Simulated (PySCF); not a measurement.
# BiH12O6 (Bi(H2O)63+): the cost of one run

Computed with PySCF 2.14.0. Level: r2SCAN, Bi def2-SVP with ECP60, O def2-SVP, H def2-SVP; scalar-relativistic core potentials, no spin–orbit coupling.

5 further runs of the same task are left out: 2 for a known fault of the program, 2 that didn't finish, 1 set aside as unsound or not needed.

## Step 1: The system as given

19 atoms, charge 3, spin multiplicity 1.

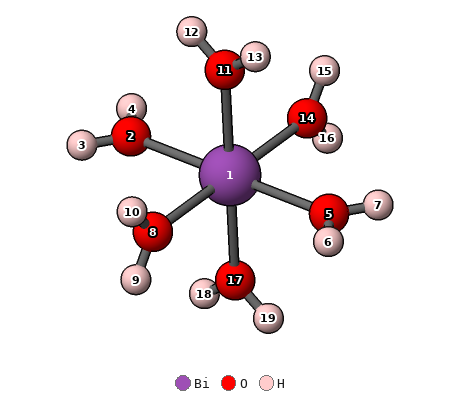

The structure; bismuth purple, oxygen red, hydrogen pink; atoms are numbered from 1 in the order of the file.

Geometry (Å):

```xyz
19
charge 3, multiplicity 1
Bi    0.00000    0.00000    0.00000
O     0.00000    0.00000    2.42022
H     0.77940   -0.00010    3.01242
H    -0.77940    0.00010    3.01242
O     0.00000    0.00000   -2.42022
H     0.77940    0.00010   -3.01242
H    -0.77940   -0.00010   -3.01242
O     2.42038    0.00000    0.00000
H     3.01260   -0.77924   -0.00490
H     3.01260    0.77924    0.00490
O     0.00000    2.42033    0.00000
H    -0.00364    3.01254    0.77934
H     0.00364    3.01254   -0.77934
O    -2.42038    0.00000    0.00000
H    -3.01260    0.77924   -0.00490
H    -3.01260   -0.77924    0.00490
O     0.00000   -2.42033    0.00000
H     0.00364   -3.01254    0.77934
H    -0.00364   -3.01254   -0.77934
```

Formal oxidation states: Bi +3. An earlier session relaxed this geometry at r2SCAN, Bi def2-SVP with ECP60, O def2-SVP, H def2-SVP (singlet, point group T).

Its energy there is -671.671603 Eh.

## Step 2: One electron added, multiplicity 2

run.py (the lines that set the calculation)

```python
mol = gto.M(atom='''
Bi     0.00000     0.00000     0.00000
O      0.00000     0.00000     2.42022
H      0.77940    -0.00010     3.01242
H     -0.77940     0.00010     3.01242
O      0.00000     0.00000    -2.42022
H      0.77940     0.00010    -3.01242
H     -0.77940    -0.00010    -3.01242
O      2.42038     0.00000     0.00000
H      3.01260    -0.77924    -0.00490
H      3.01260     0.77924     0.00490
O      0.00000     2.42033     0.00000
H     -0.00364     3.01254     0.77934
H      0.00364     3.01254    -0.77934
O     -2.42038     0.00000     0.00000
H     -3.01260     0.77924    -0.00490
H     -3.01260    -0.77924     0.00490
O      0.00000    -2.42033     0.00000
H      0.00364    -3.01254     0.77934
H     -0.00364    -3.01254    -0.77934''',
    basis={'Bi': 'def2-SVP', 'O': 'def2-SVP', 'H': 'def2-SVP'},
    ecp={'Bi': 'def2-SVP'},
    charge=2, spin=1)
mf = dft.UKS(mol, xc='R2SCAN')
mf.grids.atom_grid = (50, 194)
mf = mf.density_fit()  # fitting sets: Bi def2-universal-JKFIT, O def2-universal-JKFIT, H def2-universal-JKFIT
mf.conv_tol = 1e-08; mf.max_cycle = 55
mf.kernel(dm0)  # dm0: the density of the relaxed state
```

On the command line:

```sh
$ OMP_NUM_THREADS=4 python run.py
```

**Question.** How long does this run take on 4 threads of Arm Neoverse V1, shared host?

About 16 s.
